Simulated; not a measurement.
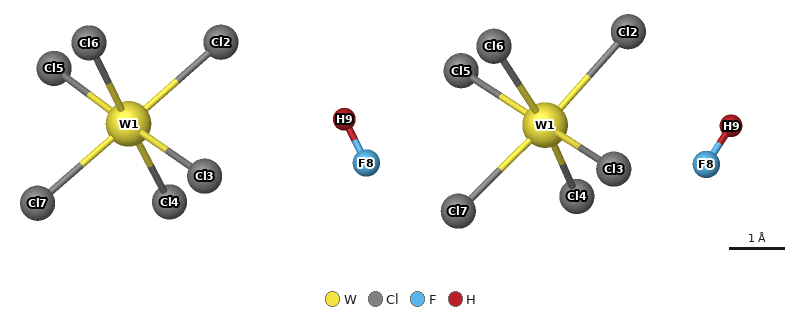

Two geometries of WHCl$_{6}$F, drawn at one scale. One is the start of a relaxation, the other its converged end. A ball-and-stick model, seen at a tilt.

Level of theory: RHF/def2-SVP. Set-up: no spin polarisation; force threshold 0.03 eV/Å; at most 50 steps.

**Which one is relaxed?**

The left one is the relaxed one. The run was meant to prepare an end point of a later path (reaction) calculation, from a guessed geometry; whether the relaxed structure still is that end point isn't judged here. After 13 accepted moves (17 points after the start) the energy has fallen by 13.1 kcal/mol. The largest force component goes from 0.87 to 0.0049 eV/Å. The line search rejected the trial steps at points 5, 10, 12, 15 of the run, counted from 0. The forces were under the threshold at step 11 (counted from 0), but the run went on from there. The atom that moves furthest after the best rigid fit is F8 (1.14 Å). By element the largest moves are F 1.14 Å, Cl 0.41 Å, W 0.31 Å, H 0.27 Å. Some distances before and after: W1–F8 3.087 → 4.503 Å, W1–Cl5 2.335 → 2.301 Å, W1–Cl2 2.370 → 2.339 Å, W1–Cl3 2.270 → 2.292 Å. Among the angles between lasting bonds that change: Cl3–W1–Cl4 103.5° → 90.6°, Cl3–W1–Cl5 169.4° → 178.4°, Cl5–W1–Cl6 83.1° → 89.5°.

Limits of the set-up: the start holds two separate molecules, 2.6 Å apart at their closest, whose relative position is a soft coordinate and is computed without a dispersion correction; Hartree-Fock leaves out electron correlation.

Run time: the run behind this (9 atoms in its input) took 1.9 min of wall time on 4 threads of Arm Neoverse N1, with a peak memory of 0.61 GiB. The command was `dft run input.yaml --threads 4 --pin off --max-ram 5120MiB --backend cpu --events-out ev --progress --plain --runs-dir out`. The host was shared with other jobs. The program was a development build.
